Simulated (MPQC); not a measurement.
# One shape, several levels: CH5B (BH2Me)

Aim: a comparison of 6 runs (HF/STO-3G, HF/3-21G, HF/def2-SVP, HF/6-311+G**, PBE0/def2-SVP, SVWN5/def2-SVP) of CH5B (BH2Me). 

Program for the calculation: MPQC 2.3.1.

### Step 1. The structure to begin with

CH5B: 7 atoms, total charge 0, spin state singlet. SMILES: `[H]B([H])C`. The shape is that of a GFN2-xTB optimisation.

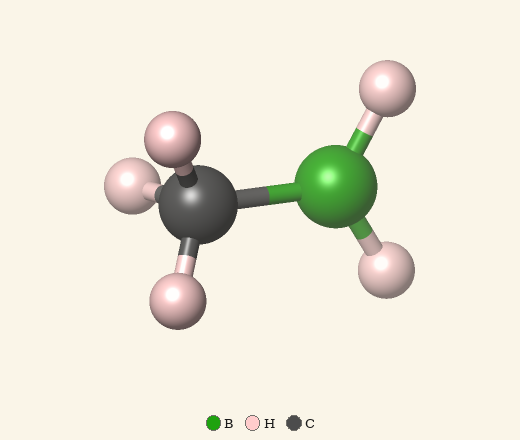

The structure, seen from a chosen angle (boron green, hydrogen pink, carbon dark grey).

### Step 2. Energy and gradient at HF/STO-3G (run 1)

Contents of run.in:

```
% CH5B
molecule<Molecule>: (
  symmetry = c1
  unit = angstrom
  { atoms geometry } = {
    B  [ 0.444840     0.781100     0.006260 ]
    H  [ 1.614940     0.782320     0.008990 ]
    H  [ -0.129680     1.798100    -0.061390 ]
    C  [ -0.337160    -0.573970     0.039720 ]
    H  [ -0.405600    -0.929380    -0.991140 ]
    H  [ -1.358290    -0.496260     0.405500 ]
    H  [ 0.170950    -1.361910     0.592050 ]
  }
)
basis<GaussianBasisSet>: (
  name = "STO-3G"
  molecule = $:molecule
  basisdir = "."
  puream = yes
)
mpqc: (
  checkpoint = no
  savestate = no
  restart = no
  do_energy = yes
  do_gradient = yes
  optimize = no
  mole<CLHF>: (
    molecule = $:molecule
    basis = $:basis
    total_charge = 0
    memory = 1000000000
    print_evals = yes
    print_npa = yes
    maxiter = 120
    value_accuracy = 1e-08
    guess_wavefunction<CLHF>: (
      molecule = $:molecule
      total_charge = 0
      memory = 1000000000
      value_accuracy = 1e-3
      basis<GaussianBasisSet>: (
        name = "STO-3G"
        molecule = $:molecule
      )
    )
  )
)
```

The basis set STO-3G is read from a file made from the Basis Set Exchange's data (not shown).

On the command line:

```console
$ mpqc run.in > run.out
```

Output:

```text
MPQC: Massively Parallel Quantum Chemistry
[...]
      CLSCF::init: total charge = 0
[...]
      nbasis = 15
[...]
      iter     1 energy =  -64.3503823357 delta = 3.68378e-01
[...]
  LUMO is     9   A =   0.253516
  total scf energy =  -64.6674269576
[...]
Value of the MolecularEnergy:  -64.6674269576
  Gradient of the MolecularEnergy:
      1   -0.0026334020
      2   -0.0047671044
      3   -0.0012090310
      4    0.0053907730
      5   -0.0013375790
      6    0.0002019371
      7   -0.0038228881
      8    0.0040264907
      9   -0.0000857387
     10    0.0049709202
     11    0.0101523365
     12    0.0022557495
[...]
      symmetry = c1
[...]
```

It took 0.14 s on 1 thread of Arm Neoverse V2, shared host.

### Step 3. Energy and forces at HF/3-21G (run 2)

Contents of run.in:

```
molecule<Molecule>: (
  symmetry = c1
  unit = bohr
  { atoms geometry } = {
    B  [ 0.84062577   1.47606508   0.01182969 ]
    H  [ 3.05179431   1.47837054   0.01698864 ]
    H  [ -0.24505968   3.39791654  -0.11601029 ]
    C  [ -0.63714006  -1.08464610   0.07505992 ]
    H  [ -0.76647292  -1.75627367  -1.87298315 ]
    H  [ -2.56679610  -0.93779549   0.76628394 ]
    H  [ 0.32304868  -2.57363691   1.11881235 ]
  }
)
basis<GaussianBasisSet>: (
  name = "3-21G"
  molecule = $:molecule
  basisdir = "."
  puream = yes
)
mpqc: (
  checkpoint = no
  savestate = no
  restart = no
  do_energy = yes
  do_gradient = yes
  optimize = no
  mole<CLHF>: (
    molecule = $:molecule
    basis = $:basis
    total_charge = 0
    memory = 1000000000
    print_evals = yes
    print_npa = yes
    maxiter = 120
    value_accuracy = 1e-08
    guess_wavefunction<CLHF>: (
      molecule = $:molecule
      total_charge = 0
      memory = 1000000000
      value_accuracy = 1e-3
      basis<GaussianBasisSet>: (
        name = "STO-3G"
        molecule = $:molecule
      )
    )
  )
)
```

The basis set 3-21G is read from a file made from the Basis Set Exchange's data (not shown).

On the command line:

```console
$ mpqc run.in > run.out
```

Output:

```text
MPQC: Massively Parallel Quantum Chemistry
[...]
      CLSCF::init: total charge = 0
[...]
      nbasis = 15
[...]
      iter     1 energy =  -64.3503822621 delta = 3.68378e-01
[...]
  LUMO is     9   A =   0.103283
  total scf energy =  -65.0774622796
[...]
Value of the MolecularEnergy:  -65.0774622796
  Gradient of the MolecularEnergy:
      1    0.0043104095
      2    0.0069356948
      3   -0.0017330369
      4   -0.0114574160
      5   -0.0017008771
      6    0.0002492371
      7    0.0040722895
      8   -0.0107270164
      9    0.0009466366
     10    0.0047214036
     11    0.0071395278
     12   -0.0031902079
[...]
      symmetry = c1
[...]
```

Run time: 0.44 s. Hardware: 1 thread of Arm Neoverse V2, shared host.

Runs 3 to 5 aren't shown in full; the table further down has their settings and results.

### Step 4. Energy and forces at SVWN5/def2-SVP (run 6)

Contents of job.in:

```
% emacs should use -*- KeyVal -*- mode
molecule<Molecule>: (
   symmetry = c1
   unit = angstrom
   { atoms geometry } = {
      B  [ 0.444840     0.781100     0.006260 ]
      H  [ 1.614940     0.782320     0.008990 ]
      H  [ -0.129680     1.798100    -0.061390 ]
      C  [ -0.337160    -0.573970     0.039720 ]
      H  [ -0.405600    -0.929380    -0.991140 ]
      H  [ -1.358290    -0.496260     0.405500 ]
      H  [ 0.170950    -1.361910     0.592050 ]
   }
)
basis<GaussianBasisSet>: (
   name = "def2-SVP"
   molecule = $:molecule
   basisdir = "."
   puream = yes
)
mpqc: (
   checkpoint = no
   savestate = no
   restart = no
   do_energy = yes
   do_gradient = yes
   optimize = no
   mole<CLKS>: (
      molecule = $:molecule
      basis = $:basis
      total_charge = 0
      memory = 1000000000
      print_evals = yes
      print_npa = yes
      maxiter = 120
      value_accuracy = 1e-08
      functional<StdDenFunctional>: ( name = "SVWN5" )
      integrator<RadialAngularIntegrator>: ( grid = xfine )
      guess_wavefunction<CLHF>: (
         molecule = $:molecule
         total_charge = 0
         memory = 1000000000
         value_accuracy = 1e-3
         basis<GaussianBasisSet>: (
            name = "3-21G"
            molecule = $:molecule
         )
      )
   )
)
```

The basis set def2-SVP is read from a file made from the Basis Set Exchange's data (not shown).

On the command line:

```console
$ mpqc -o job.out job.in
```

Output:

```text
MPQC: Massively Parallel Quantum Chemistry
[...]
      CLSCF::init: total charge = 0
[...]
      nbasis = 28
[...]
      iter     1 energy =  -64.7654157468 delta = 1.61540e-01
[...]
  Integrated electron density error = 0.001060763285
  iter     1 energy =  -65.1430091245 delta = 9.35389e-02
  Integrated electron density error = 0.000029508380
  iter     2 energy =  -65.1659997245 delta = 1.77382e-02
[...]
  Integrated electron density error = -0.000000051495
  iter    10 energy =  -65.1746711364 delta = 1.44334e-07
  Integrated electron density error = -0.000000051494
  iter    11 energy =  -65.1746711364 delta = 2.65971e-08
  Integrated electron density error = -0.000000051494
  iter    12 energy =  -65.1746711364 delta = 1.10746e-08
[...]
  LUMO is     9   A =  -0.091242
  total scf energy =  -65.1746711364
[...]
  Integrated electron density error = -0.000000053131
  Total Gradient:
[...]
Value of the MolecularEnergy:  -65.1746711364
  Gradient of the MolecularEnergy:
      1    0.0183307266
      2    0.0320772923
      3   -0.0002599000
      4   -0.0254650458
      5   -0.0007394534
      6    0.0001180474
      7    0.0118100694
      8   -0.0224468492
      9    0.0016894023
     10   -0.0100655102
     11   -0.0218091446
     12   -0.0093371975
[...]
        symmetry = c1
[...]
```

Run time: 12 s. Hardware: 1 thread of Arm Neoverse V2, shared host; peak memory 0.17 GiB.

### Step 5. The series

```csv
run,level,starting guess,integration grid,energy (Eh),HOMO energy (eV),LUMO energy (eV),HOMO–LUMO gap (eV),wall time
1,HF/STO-3G,STO-3G,–,-64.667427,-11.73,6.90,18.63,0.14 s
2,HF/3-21G,STO-3G,–,-65.077462,-12.61,2.81,15.42,0.44 s
3,HF/def2-SVP,STO-2G,–,-65.395096,-12.69,2.54,15.24,2.6 s
4,HF/6-311+G**,STO-3G,–,-65.459303,-12.70,1.43,14.13,17 s
5,PBE0/def2-SVP,STO-3G,xfine,-65.792934,-9.04,-1.17,7.87,24 s
6,SVWN5/def2-SVP,3-21G,xfine,-65.174671,-7.52,-2.48,5.04,12 s
```

### Step 6. Summary of results

| quantity | value |
| --- | --- |
| run 6: total energy | -65.17467 Eh |
| run 6: HOMO energy | -7.52 eV |
| run 6: LUMO energy | -2.48 eV |
| run 6: HOMO–LUMO gap | 5.04 eV |
| run 6: largest force on an atom | 1.900 eV/Å |

**Reading.** The HOMO–LUMO gap runs from 5.04 eV (SVWN5/def2-SVP) to 18.63 eV (HF/STO-3G). The two ends differ in method and basis. Totals of different functionals can't be ranked against each other. In run 1 the basis is minimal, so the values are rough. All runs together took 56 s, the longest 24 s.
